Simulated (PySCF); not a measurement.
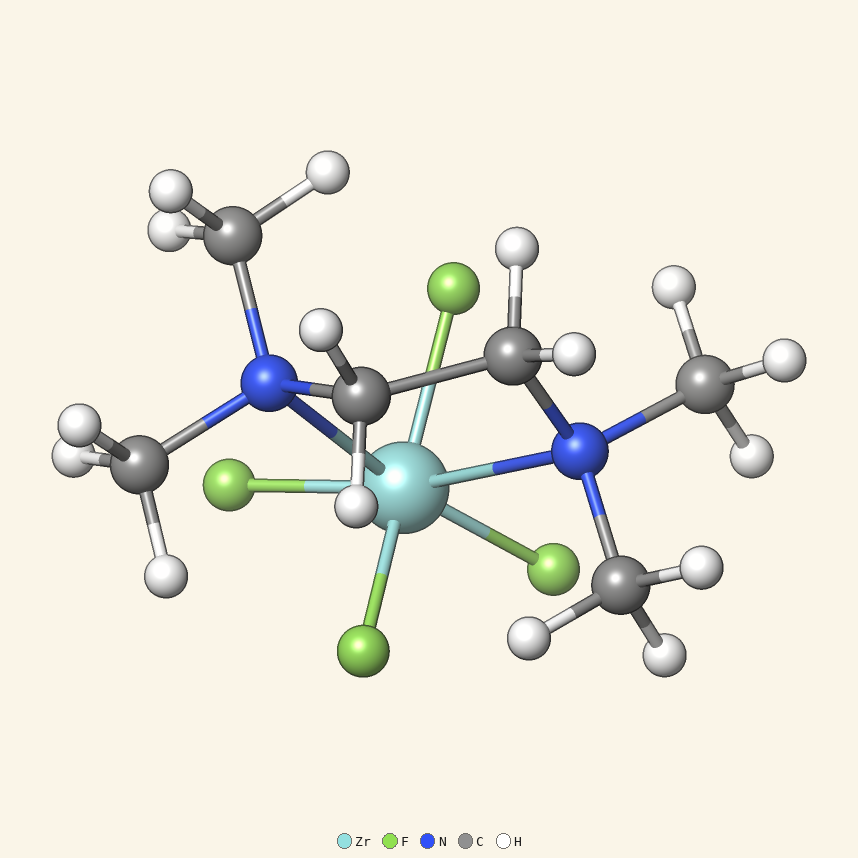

The species is neutral and a spin singlet. The geometry was computed by an optimisation with PBE0-D3(BJ)/def2-SVP. No frequency run is at hand to confirm it as a minimum. Properties computed with CAM-B3LYP/def2-SVPD, gas phase, core potentials on Zr (PySCF 2.14.0). Excitations: vertical, linear response.

> Give the brightest of the 10 lowest singlets at this level.

8.02 eV.

> Give the HOMO energy (Kohn–Sham orbital) at this level.

−9.65 eV.

> What is the lowest vertical singlet excitation?

7.17 eV.

> Estimate the HOMO–LUMO gap.

10.52 eV.

The TDDFT CAM-B3LYP/def2-SVPD run behind this (29 atoms in its input) took 5 min of wall time on 2 threads of Intel Xeon Platinum 8259CL, with a peak memory of 4.1 GiB. The host was shared with other jobs.
